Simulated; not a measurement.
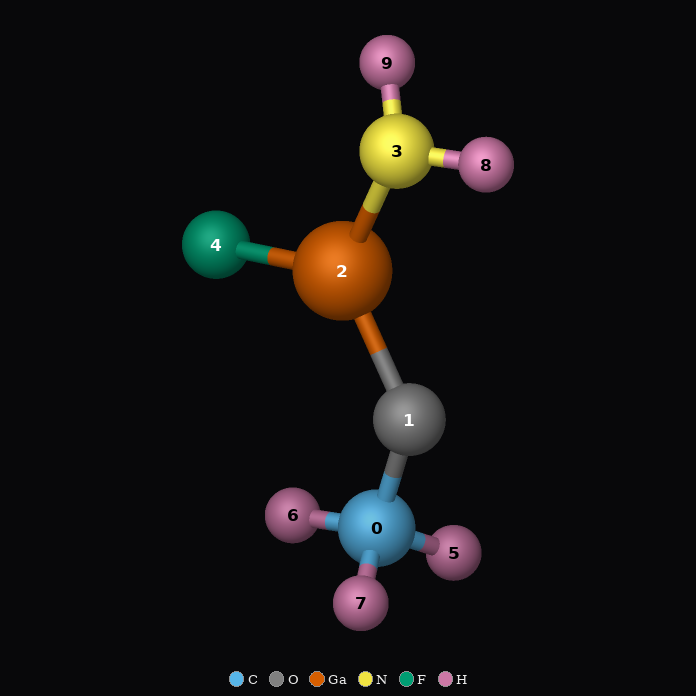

The structure as it stands in the input. Atoms are numbered from 0, in the order of the input.

Input file:

```yaml
crystal:
  periodic: [false, false, false]
  atoms:
    - {symbol: C, position_ang: [-0.856040, -0.504140, -1.738560]}
    - {symbol: O, position_ang: [0.119090, -0.438290, -0.709610]}
    - {symbol: Ga, position_ang: [0.069500, 0.346130, 0.860880]}
    - {symbol: N, position_ang: [1.446630, 0.124020, 2.059430]}
    - {symbol: F, position_ang: [-1.382300, 1.248600, 1.271830]}
    - {symbol: H, position_ang: [-0.461750, -0.005420, -2.627510]}
    - {symbol: H, position_ang: [-1.798850, -0.026910, -1.453200]}
    - {symbol: H, position_ang: [-1.045920, -1.556590, -1.963750]}
    - {symbol: H, position_ang: [2.330230, -0.097670, 1.610830]}
    - {symbol: H, position_ang: [1.579420, 0.910280, 2.689670]}
basis:
  gaussian: {orbitals: def2-TZVP}
hamiltonian: {xc: pbe0, dispersion: d4}
relax: {f_tol: 0.005, max_steps: 150}
```

Command:

```sh
dft run in.yaml --threads 2 --pin off --events-out ev --progress --plain --max-ram 22528MiB --backend cuda --devices 0, --max-vram 18GiB
```

Output (its end):

```
mean field -59741.08005496 eV, -2195.4441980614 hartree, gradient 2.3e-5 eV, S^2 0.000000; 1 other end points of the search recorded, 0 dependent functions left out
the calculation of the forces begins
reference -59741.08008717 eV, -2195.4441992449 hartree; 33, 33 occupied and 169, 169 virtual orbitals, 1275 factors
Total energy: -59741.22866724 eV, -2195.4496594619 hartree
Atom 0 at    -0.863270    -0.487422    -1.712532 Å, force     0.000511     0.000947     0.000183 eV/Å
Atom 1 at     0.216287    -0.493897    -0.804588 Å, force     0.000315    -0.000124     0.000486 eV/Å
Atom 2 at     0.147847     0.301458     0.768500 Å, force    -0.000186    -0.001643    -0.000740 eV/Å
Atom 3 at     1.457553     0.224519     1.996435 Å, force    -0.000459    -0.000026    -0.000193 eV/Å
Atom 4 at    -1.349601     1.129405     1.158412 Å, force    -0.000272     0.000486    -0.000044 eV/Å
Atom 5 at    -0.543060    -0.037422    -2.657887 Å, force    -0.000525    -0.000618     0.001284 eV/Å
Atom 6 at    -1.731404     0.070098    -1.344932 Å, force    -0.000083    -0.000348    -0.001051 eV/Å
Atom 7 at    -1.178177    -1.516560    -1.913842 Å, force    -0.000023     0.000834     0.000103 eV/Å
Atom 8 at     2.389023    -0.050381     1.734331 Å, force     0.000746     0.000248    -0.000321 eV/Å
Atom 9 at     1.454813     0.860212     2.776112 Å, force    -0.000025     0.000243     0.000294 eV/Å
Dipole moment:     0.352109     0.015771     0.024741 e Å
```

Timing: the PBE0-D4/def2-TZVP relaxation behind this (10 atoms in its input) needed 27 s (wall time) on one NVIDIA H100 GPU, with 2 threads of AMD EPYC 7R13. The host and GPU were shared with other jobs. The program was a development build.
